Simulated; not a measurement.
## G0W0 on several functionals: CaTiN2 (Pmmn)

One-shot GW is not self-consistent; how far does the start matter for CaTiN2 (Pmmn)?

Program: an electronic-structure code. Level of theory: G0W0 on several functionals, plane waves, PAW. Results are calculated unless marked as measured.

## Step 1: Starting point

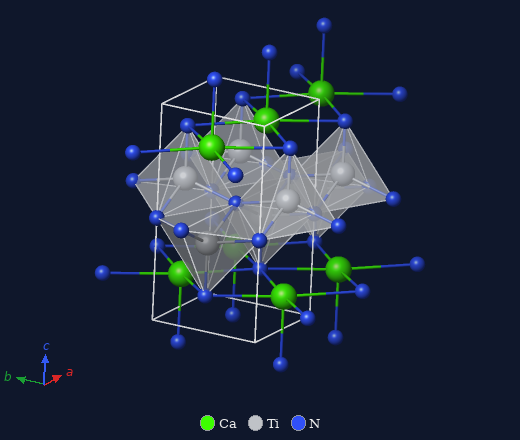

Start, viewed from a free direction; calcium green, titanium light grey, nitrogen blue. 2×1×1 cells are drawn. Some periodic images of atoms are drawn too.

Coordinates:

```cif
data_structure
_symmetry_space_group_name_H-M 'P 1'
_symmetry_Int_Tables_number 1
_cell_length_a 3.6131
_cell_length_b 3.9365
_cell_length_c 7.5421
_cell_angle_alpha 90.000
_cell_angle_beta 90.000
_cell_angle_gamma 90.000
_cell_volume 107.27
loop_
_atom_site_label
_atom_site_type_symbol
_atom_site_fract_x
_atom_site_fract_y
_atom_site_fract_z
_atom_site_occupancy
Ca1 Ca 0.00000 0.50000 0.84964 1
Ca2 Ca 0.50000 0.00000 0.15036 1
Ti3 Ti 0.00000 0.50000 0.40755 1
Ti4 Ti 0.50000 0.00000 0.59245 1
N5 N 0.50000 0.50000 0.52833 1
N6 N 0.00000 0.00000 0.47167 1
N7 N 0.00000 0.50000 0.16420 1
N8 N 0.50000 0.00000 0.83580 1
```

Geometry: measured cell, ions relaxed with r2SCAN. The runs that relaxed it are not among those shown. The default PAW set here is soft_2. Its files were made with PBE.

## Step 2: G0W0 on r2SCAN

G0W0 replaces the xc potential by the self-energy, built once from these orbitals. Only a window of levels is corrected, while the sums run over the empty bands that the input names.

This step: G0W0 on r2SCAN, plane waves, PAW.

File input.yaml:

```yaml
crystal:
  lattice:
    - [3.6131, 0.0, 0.0]
    - [0.0, 3.9365, 0.0]
    - [0.0, 0.0, 7.5421]
  atoms:
    - { symbol: Ca, position: [0.0, 0.5, 0.8496394539] }
    - { symbol: Ca, position: [0.5, 0.0, 0.1503605461] }
    - { symbol: Ti, position: [0.0, 0.5, 0.407547735] }
    - { symbol: Ti, position: [0.5, 0.0, 0.592452265] }
    - { symbol: "N", position: [0.5, 0.5, 0.5283250645] }
    - { symbol: "N", position: [0.0, 0.0, 0.4716749355] }
    - { symbol: "N", position: [0.0, 0.5, 0.1641950872] }
    - { symbol: "N", position: [0.5, 0.0, 0.8358049128] }
kpoints:
  mp_grid: { grid: [4, 4, 2] }
hamiltonian:
  xc: r2scan
scf:
  occupations: { method: fixed }
gw:
  n_empty_bands: 320
  ecut_chi: 120
  qp_bands: [v2, c2]
  qp_kpoints: band_edges
  screening: { model: contour_deformation }
```

Started as:

```bash
$ dft run input.yaml --threads 3 --pin off --max-ram 64512MiB --backend cuda --events-out ev --progress --plain --runs-dir out --devices 1 --max-vram 24GiB  # rebuilt from the run's record
```

Numbers of over 12 decimals in the logs are rounded to 6 here.

Output:

```text
GPUs: using 1 of 1 available (devices: 1).
Engine: dft, x86_64-unknown-linux-gnu
Pseudopotentials: kind: paw
Pseudopotential: Ca, paw, valence charge 10, recommended cutoff 500 eV (meta_gga), Ca.paw
Pseudopotential: Ti, paw, valence charge 12, recommended cutoff 500 eV (meta_gga), Ti.paw
Pseudopotential: N, paw, valence charge 5, recommended cutoff 500 eV (meta_gga), N.paw
Functional definition: r2SCAN
  parameter k0 = 0.174
  parameter k1 = 0.065
  parameter a1 = 4.9479
  exchange = r2scan_x(k0 = k0, k1 = k1, a1 = a1)
  correlation = r2scan_c
device memory: the entry about to start is reckoned to put 2.7 GiB on a device that reports 68.4 GiB free (of which the cap on the GPU budget leaves the run 24.0 GiB)
GPU FFT provider: cuFFT
GPU libraries: cuBLAS 13.8.2, cuFFT 12.4.0, cuSOLVER 12.3.4
Crystal: 8 atoms, lattice volume = 107.271 Å³
Basis set: ecut = 500 eV, 2729 PW (Γ), exchange–correlation on 108×120×240 points (64 copies of the dense FFT grid, shifted against one another)
Bands: 40, of which v1, the nominal top of the filled ones, is band 32 counted from 1 (31 counted from 0)
Symmetry: 8 space group operations
Space group: Pmmn (ITA 59), of the structure as read, at distance tolerance 4.8e-5 Å
k-points: 18 of 32
Non-local potential: Ca, projectors of the file, l = 0: 3, l = 1: 2, l = 2: 2
Non-local potential: Ti, projectors of the file, l = 0: 3, l = 1: 2, l = 2: 3, l = 3: 1
Non-local potential: N, projectors of the file, l = 0: 2, l = 1: 2, l = 2: 1
PAW form: soft (Blöchl's): semilocal exchange-correlation on the pseudo side does not see the compensation charge
PAW frozen core: Ca, regenerated for the run's functional (the file was generated under x = pbe(κ = 0.804, μ = 0.219515), c = pbe(β = 0.066725))
PAW frozen core: Ti, regenerated for the run's functional (the file was generated under x = pbe(κ = 0.804, μ = 0.219515), c = pbe(β = 0.066725))
PAW frozen core: N, regenerated for the run's functional (the file was generated under x = pbe(κ = 0.804, μ = 0.219515), c = pbe(β = 0.066725))
PAW one-centre angular grid: Ca, 302 points (default); XC on 160 Gauss nodes
PAW one-centre angular grid: Ti, 590 points (default); XC on 160 Gauss nodes
PAW one-centre angular grid: N, 302 points (default); XC on 160 Gauss nodes
Initial density: superposition of atomic densities (neutral atoms: chi_scale 0, normalization atom), corrected by the library's trained network
Initial wavefunctions: pseudopotential atomic-orbital guess
GPU buffer pool allocated for 48600 grid points (all kernels)
GPU transforms: local potential and band sums: pruned to the plane-wave sphere, on 27×30×60
Functional: x = r2scan, c = r2scan; τ floored in thin density (d = 2e-4 eV/Å³)
SCF iter   1: F=—  HF=-10204.283318 eV  |F-HF|=—  |Δ(HF+E_count)|=         —  Δρ=1.77e-2  dr2=4.40e-1  dr2_τ=4.84e-1  ethr=1.77e-3  ⟨swp⟩=4.5  Hψ=2767  notcnv=0  defer=84
preconditioner: auto → Resta (q_TF=auto, 2.503 Å⁻¹)  ε∞=4.1  [insulator: Δε(μ)=1.353 eV  Ē_g=13.486 eV  n_scr=38 (ndim 8)  ℏωp=23.8 eV  f_vac=0.000  ε∞_Penn≈4.1]
SCF iter   2: F=—  HF=-10204.485671 eV  |F-HF|=—  |Δ(HF+E_count)|=   2.02e-1  Δρ=1.00e-2  dr2=1.12e-1  dr2_τ=2.50e-2  ethr=6.87e-4  ⟨swp⟩=2.7  Hψ=1447  notcnv=0  defer=88
SCF iter   3: F=—  HF=-10204.472543 eV  |F-HF|=—  |Δ(HF+E_count)|=   1.31e-2  Δρ=3.82e-3  dr2=1.05e-2  dr2_τ=5.91e-4  ethr=1.76e-4  ⟨swp⟩=2.5  Hψ=942  notcnv=0  defer=102
SCF iter   4: F=—  HF=-10204.472253 eV  |F-HF|=—  |Δ(HF+E_count)|=   2.90e-4  Δρ=1.50e-3  dr2=3.11e-3  dr2_τ=3.76e-4  ethr=1.64e-5  ⟨swp⟩=2.1  Hψ=997  notcnv=0  defer=108
SCF iter   5: F=—  HF=-10204.471919 eV  |F-HF|=—  |Δ(HF+E_count)|=   3.34e-4  Δρ=4.64e-4  dr2=2.17e-4  dr2_τ=2.50e-5  ethr=4.86e-6  ⟨swp⟩=2.0  Hψ=940  notcnv=0  defer=108
SCF iter   6: F=—  HF=-10204.471907 eV  |F-HF|=—  |Δ(HF+E_count)|=   1.26e-5  Δρ=1.49e-4  dr2=3.02e-5  dr2_τ=3.19e-6  ethr=3.40e-7  ⟨swp⟩=2.0  Hψ=957  notcnv=0  defer=93
SCF iter   7: F=—  HF=-10204.471905 eV  |F-HF|=—  |Δ(HF+E_count)|=   1.54e-6  Δρ=5.14e-5  dr2=3.87e-6  dr2_τ=1.47e-7  ethr=4.71e-8  ⟨swp⟩=2.0  Hψ=958  notcnv=0  defer=55
SCF iter   8: F=-10204.471905 eV  HF=-10204.471905 eV  |F-HF|=8.87e-9  |Δ(HF+E_count)|=   2.52e-7  Δρ=7.93e-6  dr2=7.50e-8  dr2_τ=5.11e-9  ethr=1.56e-10  ⟨swp⟩=9.1  Hψ=3385  notcnv=0
SCF 1 converged in 8 iterations: F = -10204.471905 eV  dr2 = 7.50e-8
  greatest PAW one-centre occupation: 1.001 electrons in one spin orbital (limit 2), on the Ti atom at site 3 (counted from 0), in its partial waves of l = 1
device memory: the entry about to start is reckoned to put 3.3 GiB on a device that reports 68.3 GiB free (of which the cap on the GPU budget leaves the run 24.0 GiB)
NSCF: frozen V_eff on 18 k-points
the band table was solved once the SCF had ended and its energy, with any forces and stress, was formed, with the checks that follow a solve (2922 applications of the Hamiltonian). They found nothing against the state; the energy, forces and stress were not computed again (output.eigenvalues in the input reference)
device memory: the entry about to start is reckoned to put 3.1 GiB on a device that reports 68.4 GiB free (of which the cap on the GPU budget leaves the run 24.0 GiB)
NSCF: frozen V_eff on 18 k-points
G₀W₀ screening: q 1/18
[... further progress lines ...]
SCF converged after 8 iterations
Free energy (F): -10204.471905 eV
Harris-Foulkes:  -10204.471905 eV  (|F-HF|=8.87e-9)
Internal energy: -10204.471905 eV  (E = F + TS)
E sigma→0 (E₀):  -10204.471905 eV
Fermi energy:    9.816229 eV
--- Per-component energies (eV) ---
  E_band       = -602.088182
  E_kinetic    = 1631.494551
  E_local      = -4414.813881  (includes V_loc(G=0)·N_el)
  E_nonlocal   = 314.214639
  E_hartree    = 1681.159360
  E_xc         = -704.037892
  E_vxc        = -1000.719676  (∫ρ·V_xc dr)
  E_paw        = -4353.304100  (= ΣΔE_a)
  E_vpaw       = -556.437965  (= ΣTr[D̂ρ^β])
  E_aug_tail   = 0.000253  (compensation charges beyond the density's cutoff)
  E_vtau       = 61.847223  (kinetic-family band-sum trace: ∫τ·v_τ [+ j·A + Jᵃ·Aᵃ] dr)
  E_ewald      = -4358.118332
  E_core_change = -1.066503  (= ΣΔE_core)
  E_smearing   = -0.000000  (= −TS)
  E_closure    = 0.000000  (closes the sum)
  Σ components = -10204.471905   (vs F -10204.471905, Δ=0.00e0)
--- Band table (eV; the first three rows and the last of 18) ---
  k-point 0: bands = [... 28 lower, 8.5694, 9.0922, 9.6967, 9.8162, 10.8859, 12.6396, 13.1580, 13.4750, ... 4 higher]
  k-point 1: bands = [... 28 lower, 8.7165, 9.1831, 9.5695, 9.6489, 10.8894, 12.8994, 12.9953, 13.1415, ... 4 higher]
  k-point 2: bands = [... 28 lower, 8.3184, 8.7778, 8.8628, 9.1284, 12.0930, 12.7317, 12.9261, 13.1162, ... 4 higher]
  k-point 17: bands = [... 28 lower, 8.1668, 8.1668, 8.8923, 8.8923, 12.5777, 12.5777, 12.6510, 12.6510, ... 4 higher]
--- G₀W₀: contour deformation, 7 samples at zero and on the imaginary axis and 1 off it, 32 q-points, 320 empty bands' worth ---
  eigenvalues of the whole cell's RPA ε∞ on this k-mesh (on a slab, of 1 + 4πα/V) = 6.6711, 9.2424, 10.5687; static W/v taken at q = 0 is 0.113331
  gw.qp_kpoints: band_edges: 9 of 18 stored k-points solved, in 1 pass; an edge of the gap read off the rows below is read off those points alone
    valence top: of the k-points left out ik 2 came nearest to being solved in a further pass, in band 32 (counted from 1, as in the quasiparticle table): it holds the edge there only if its correction is more favourable than any solved in that band by at least 0.556 eV; those differ by 0.301 eV
    conduction bottom: of the k-points left out ik 2 came nearest to being solved in a further pass, in band 33 (counted from 1, as in the quasiparticle table): it holds the edge there only if its correction is more favourable than any solved in that band by at least 1.141 eV; those differ by 0.146 eV
    ik  band        ε_KS         Σx   Σc(E_QP)       V_xc       Z   E_QP_lin       E_QP  E_QP is
     0    31      9.6967   -21.5444     2.6291   -19.0732  0.7298     9.8538     9.8546  root
     0    32      9.8162   -20.2238     2.6388   -17.5738  0.7272     9.8050     9.8050  root
     0    33     10.8859   -12.2472    -6.0923   -19.0976  0.7280    11.6800    11.6441  root
     0    34     12.6396    -6.2957    -4.6722   -11.6326  0.7771    13.3290    13.3042  root
     1    31      9.5695   -19.9662     2.6962   -17.2262  0.7261     9.5256     9.5257  root
     1    32      9.6489   -21.4455     2.5499   -19.0659  0.7297     9.8183     9.8192  root
     1    33     10.8894   -12.2536    -6.1012   -19.1135  0.7278    11.6840    11.6480  root
     1    34     12.8994   -10.5955    -5.3914   -16.7915  0.7350    13.7503    13.7039  root
     3    31      8.8971   -19.4657     2.8125   -16.5154  0.7189     8.7586     8.7593  root
     3    32      8.9844   -19.3458     2.6116   -16.6365  0.7205     8.8863     8.8867  root
     3    33     12.0837   -13.0516    -6.4897   -20.3792  0.7078    12.9758    12.9216  root
     3    34     12.2491   -10.6025    -5.4813   -16.8643  0.7420    13.0701    13.0297  root
     8    31      8.6292   -19.9150     2.7216   -17.1172  0.7189     8.5529     8.5531  root
     8    32      9.2404   -20.6760     2.6149   -18.1356  0.7243     9.3148     9.3150  root
     8    33     12.1903   -12.4800    -5.9906   -19.2809  0.7191    13.0476    13.0007  root
     8    34     12.5870   -10.1617    -5.4283   -16.3685  0.7406    13.4065    13.3655  root
     9    31      8.4147   -19.3725     2.9081   -16.2538  0.7175     8.2023     8.2041  root
     9    32      9.1559   -20.6975     2.7043   -18.0636  0.7258     9.2262     9.2265  root
     9    33     11.9041   -11.6055    -5.6306   -18.0311  0.7331    12.7419    12.6991  root
     9    34     12.9422   -12.3416    -6.5553   -19.7671  0.7083    13.8765    13.8124  root
    12    31      8.1161   -21.9041     3.1590   -18.7526  0.7090     8.1236     8.1236  root
    12    32      8.1161   -21.9041     3.1590   -18.7526  0.7090     8.1236     8.1236  root
    12    33     12.3338   -11.7839    -5.3163   -17.9017  0.7365    13.1794    13.1353  root
    12    34     12.3338   -11.7839    -5.3163   -17.9017  0.7365    13.1794    13.1353  root
[...]
16    31      9.3750   -19.9354     2.6430   -17.2631  0.7247     9.3458     9.3458  root
    16    32      9.3750   -19.9354     2.6430   -17.2631  0.7247     9.3458     9.3458  root
    16    33     12.1831    -9.3274    -5.0386   -15.0850  0.7520    12.9331    12.9021  root
    16    34     12.1831    -9.3274    -5.0386   -15.0850  0.7520    12.9331    12.9021  root
    17    31      8.8923   -18.8546     2.6937   -16.0304  0.7260     8.7612     8.7618  root
    17    32      8.8923   -18.8546     2.6937   -16.0304  0.7260     8.7612     8.7618  root
    17    33     12.5777   -12.0825    -5.6946   -18.4692  0.7235    13.2983    13.2697  root
    17    34     12.5777   -12.0825    -5.6946   -18.4692  0.7235    13.2983    13.2697  root
```

The job ended after 16 s (1 × NVIDIA H100 80GB HBM3 (shared by 3 runs) with 3 threads of AMD EPYC 7R13 (Zen 3), shared host; peak memory 1.8 GiB).

Reading the cycles: dr2 is the Hartree energy of the density residual (eV), the measure of convergence; HF is the Harris–Foulkes estimate of the energy, which meets the free energy F at convergence.

This step gave:

* bands summed: 352
* RPA ε∞ on this mesh (eigenvalues): 6.671, 9.242, 10.57
* plane waves in the screening matrix: 325
* q-points in the mesh: 32
* G0W0 gap on the mesh: 1.789 eV
* k of the valence top: 0, 0, 0
* k of the conduction bottom: 0, 0, 0
* starting gap on the mesh: 1.070 eV
* Z at the valence top: 0.7298
* Z at the conduction bottom: 0.7280
* least direct G0W0 gap on the computed points: 1.789 eV

The gap on the mesh goes from 1.07 eV to 1.79 eV, a correction of +0.72 eV, though a band edge has moved to another state.

(Part 1 of 2 ends here.)

[Paths, hosts, dates, memory and timing lines, banners, echoed tables and standing remarks are left out of the program output.]

[Logs are printed without paths, hosts, clocks, repeated set-up lines and the standing remarks that a program may print on its own settings, such as how far it seeks lower states.]

[Runs of the session that timed out or met a known fault of the program may be left out.]

[Cells called generated may have been cut or substituted from an entry of the Crystallography Open Database or the Materials Project.]

[Hosts, paths, dates, database ids (printed as entryN), source tags and the programs' standing remarks are cut or masked in the printed files.]
